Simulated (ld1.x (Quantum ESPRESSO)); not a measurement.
**Zinc: generating and testing an ultrasoft potential**

Aim: build the potential from the settings below, then test how well it stands in for the atom: other configurations, scattering, ghost states and the plane-wave cutoff that it needs.

Method: ld1.x (Quantum ESPRESSO) 7.5, PBE, scalar-relativistic.

## (1) The atom and the settings

The settings as typed:

* element: zinc (Zn, Z = 30)
* type: ultrasoft
* frozen core: [Ne]
* valence charge: 20
* reference configuration: 3s2 3p6 3d10 4s2 4p0
* partial waves: 3s (bound): rcut 0.90, rcutus 0.95 bohr; 4s (bound): rcut 0.90, rcutus 0.95 bohr; 3p (bound): rcut 1.00, rcutus 1.25 bohr; 4p (bound, empty): rcut 1.00, rcutus 1.25 bohr; 3d (bound): rcut 1.05, rcutus 1.45 bohr; 3d channel at 0.05 Ry: rcut 1.05, rcutus 1.45 bohr
* local potential: all-electron potential smoothed inside 0.80 bohr (lloc = -1)
* core correction: not asked for
* augmentation charge: built from norm-conserving waves at rcut, not smoothed further

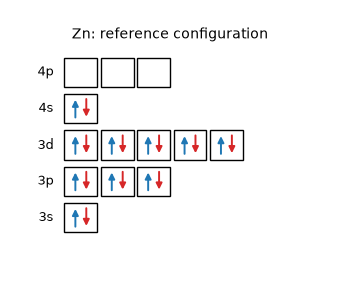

The outer shells as boxes. The arrows follow Hund's rule for the drawing; the calculation itself is spin-unpolarised.

An earlier all-electron run gives the scale for the radii.

All-electron outer shells of the reference configuration (PBE, scalar-relativistic, ld1.x):

| shell | level (eV) | outermost node (bohr) | outermost maximum (bohr) |
| --- | --- | --- | --- |
| 2s | -1158.33 | 0.07 | 0.19 |
| 2p | -1004.03 | – | 0.15 |
| 3s | -129.23 | 0.28 | 0.59 |
| 3p | -83.40 | 0.25 | 0.59 |
| 3d | -10.14 | – | 0.57 |
| 4s | -5.98 | 0.85 | 2.09 |
| 4p | -1.12 | 0.92 | 3.08 |

## (2) Generating the potential

Input file Zn.in:

```
 &input
   title='Zn', zed=30., rel=1, dft='PBE', iswitch=3,
   config='[Ar] 3d10 4s2 4p0',
   nld=3, rlderiv=1.60, eminld=-11.0, emaxld=5.0, deld=0.04
 /
 &inputp
   pseudotype=3, tm=.true., lloc=-1, rcloc=0.80,
   nlcc=.false.,
   file_pseudopw='Zn.UPF', file_wfcaegen='ae.wfc', file_wfcncgen='nc.wfc', file_beta='beta', file_chi='chi', file_wfcusgen='us.wfc'
 /
6
3S  1  0   2.00   0.00  0.90  0.95  0.0
4S  2  0   2.00   0.00  0.90  0.95  0.0
3P  2  1   6.00   0.00  1.00  1.25  0.0
4P  3  1   0.00   0.00  1.00  1.25  0.0
3D  3  2  10.00   0.00  1.05  1.45  0.0
3D  3  2   0.00   0.05  1.05  1.45  0.0
 &test
   configts(1)='3s2 3p6 3d10 4s2 4p0'
 /
```

Started as:

```console
$ ld1.x < Zn.in > Zn.out
```

The output, Zn.out (without the banner and most projector matrices):

```text
     Program LD1 v.7.5
     --------------------------- All-electron run ----------------------------

     Zn
     scalar relativistic calculation

     atomic number is 30.00
     dft =PBE   lsd =0 sic =0 latt =0  beta=0.20 tr2=1.0E-14
     Exchange-correlation= PBE
                           (   1   4   3   4   0   0   0)
     mesh =1201 r(mesh) =  99.36527 a.u. xmin = -7.00 dx = 0.01250
     1 Ry =  13.60569312 eV, c = 137.03599908

     n l     nl                  e(Ry)          e(Ha)          e(eV)
     1 0     1S 1( 2.00)      -700.1289      -350.0645     -9525.7391
     2 0     2S 1( 2.00)       -85.1358       -42.5679     -1158.3320
     2 1     2P 1( 6.00)       -73.7947       -36.8974     -1004.0284
     3 0     3S 1( 2.00)        -9.4984        -4.7492      -129.2320
     3 1     3P 1( 6.00)        -6.1299        -3.0650       -83.4022
     3 2     3D 1(10.00)        -0.7453        -0.3726       -10.1401
     4 0     4S 1( 2.00)        -0.4394        -0.2197        -5.9784
     4 1     4P 1( 0.00)        -0.0820        -0.0410        -1.1157

     final scf error:  2.0E-15 reached in  27 iterations

     Etot =   -3592.040867 Ry,   -1796.020433 Ha,  -48872.205716 eV

     Ekin =    3649.231452 Ry,    1824.615726 Ha,   49650.323265 eV
     Encl =   -8655.752198 Ry,   -4327.876099 Ha, -117767.508157 eV
     Eh   =    1557.506062 Ry,     778.753031 Ha,   21190.949512 eV
     Exc  =    -143.026182 Ry,     -71.513091 Ha,   -1945.970336 eV

     normalization and overlap integrals

     s(1S/1S) =  1.000000  <r> =   0.0503  <r2> =    0.0034  r(max) =   0.0329
     s(2S/2S) =  1.000000  <r> =   0.2262  <r2> =    0.0604  r(max) =   0.1894
     s(2P/2P) =  1.000000  <r> =   0.1983  <r2> =    0.0482  r(max) =   0.1513
     s(3S/3S) =  1.000000  <r> =   0.6810  <r2> =    0.5360  r(max) =   0.5908
     s(3P/3P) =  1.000000  <r> =   0.7133  <r2> =    0.6015  r(max) =   0.5908
     s(3D/3D) =  1.000000  <r> =   0.9115  <r2> =    1.1324  r(max) =   0.5691
     s(4S/4S) =  1.000000  <r> =   2.6547  <r2> =    8.2934  r(max) =   2.0882
     s(4P/4P) =  1.000000  <r> =   4.3426  <r2> =   23.2889  r(max) =   3.0765

     ------------------------ End of All-electron run ------------------------

     --------------------- Generating US pseudopotential ---------------------

      Generating local potential from pseudized AE potential:
      Matching radius rcloc =   0.8000

      Local pseudo, rcloc= 0.798 Estimated cut-off energy=    39.08 Ry

      Wfc   3S  rcut= 0.904  Using Troullier-Martins method
      Wfc-us  3S rcutus= 0.950  Estimated cut-off energy=    57.42 Ry

      Wfc   4S  rcut= 0.904  Using Troullier-Martins method
      Wfc-us  4S rcutus= 0.950  Estimated cut-off energy=   106.90 Ry

      Wfc   3P  rcut= 0.999  Using Troullier-Martins method
      Wfc-us  3P rcutus= 1.251  Estimated cut-off energy=    54.32 Ry

      Wfc   4P  rcut= 0.999  Using Troullier-Martins method
      Wfc-us  4P rcutus= 1.251  Estimated cut-off energy=   102.32 Ry

      Wfc   3D  rcut= 1.050  Using Troullier-Martins method
      Wfc-us  3D rcutus= 1.453  Estimated cut-off energy=    55.43 Ry

      Wfc   3D  rcut= 1.050  Using Troullier-Martins method
      Wfc-us  3D rcutus= 1.453  Estimated cut-off energy=    72.82 Ry

       Warning: n=2, l=1 expected 0 nodes, found 1
       Setting wfc to zero for this iteration
       (This warning will only be printed once per wavefunction)

     ------------------- End of pseudopotential generation -------------------

     [... the all-electron block is printed once more ...]


     Computing logarithmic derivative in   1.59611
     Computing logarithmic derivative in   1.59611
     Computing the partial wave expansion
     R is outside the sphere for l=    0 j= 0.00
     R is outside the sphere for l=    0 j= 0.00
     R is outside the sphere for l=    1 j= 0.00
     R is outside the sphere for l=    1 j= 0.00
     R is outside the sphere for l=    2 j= 0.00
     R is outside the sphere for l=    2 j= 0.00

     ---------------------- Testing the pseudopotential ----------------------

     Zn
     scalar relativistic calculation

     atomic number is 30.00   valence charge is 20.00
     dft =PBE   lsd =0 sic =0 latt =0  beta=0.20 tr2=1.0E-14
     mesh =1201 r(mesh) =  99.36527 xmin = -7.00 dx = 0.01250

     n l     nl             e AE (Ry)        e PS (Ry)    De AE-PS (Ry)
     1 0     3S   1( 2.00)       -9.49837       -9.66223        0.16386  !
     2 1     3P   1( 6.00)       -6.12995       -6.28945        0.15950  !
     3 2     3D   1(10.00)       -0.74529       -0.88605        0.14076  !
     2 0     4S   1( 2.00)       -0.43941       -0.38061       -0.05879  !
     3 1     4P   1( 0.00)       -0.08200       -0.09247        0.01047  !

     eps = 6.8E-15  iter = 41

     Etot =   -3592.040867 Ry,   -1796.020433 Ha,  -48872.205716 eV
     Etotps =  -450.428295 Ry,    -225.214147 Ha,   -6128.389151 eV

     Ekin =      93.533478 Ry,      46.766739 Ha,    1272.587795 eV
     Encl =   -1057.848645 Ry,    -528.924323 Ha,  -14392.764038 eV
     Ehrt =     396.337335 Ry,     198.168668 Ha,    5392.444155 eV
     Ecxc =     -41.445703 Ry,     -20.722851 Ha,    -563.897514 eV
     Epseu=     158.995241 Ry,      79.497620 Ha,    2163.240451 eV

     ---------------------- End of pseudopotential test ----------------------
```

Run time: 3.3 s. Hardware: 1 thread of Neoverse-V1, shared host. (Generation and the later configuration tests together.)

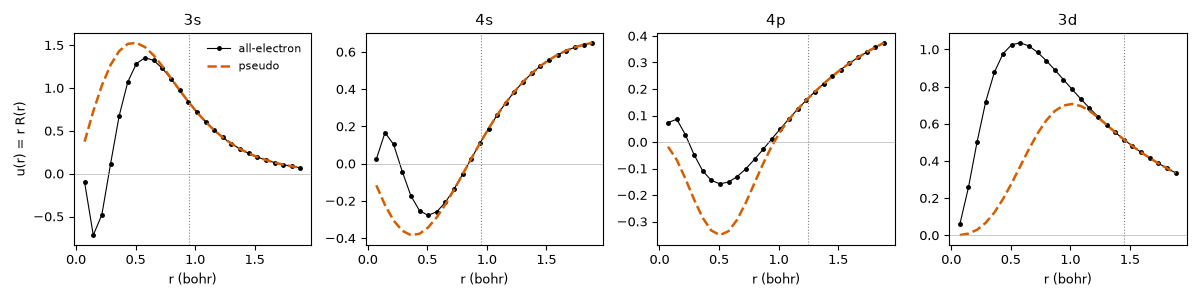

Bound waves of the atom and their pseudo partners (3s, 4s, 4p, 3d), with the matching radii dotted. The curves join 26 sampled radii, too few to resolve the innermost nodes.

(Part 1 of 2 ends here.)
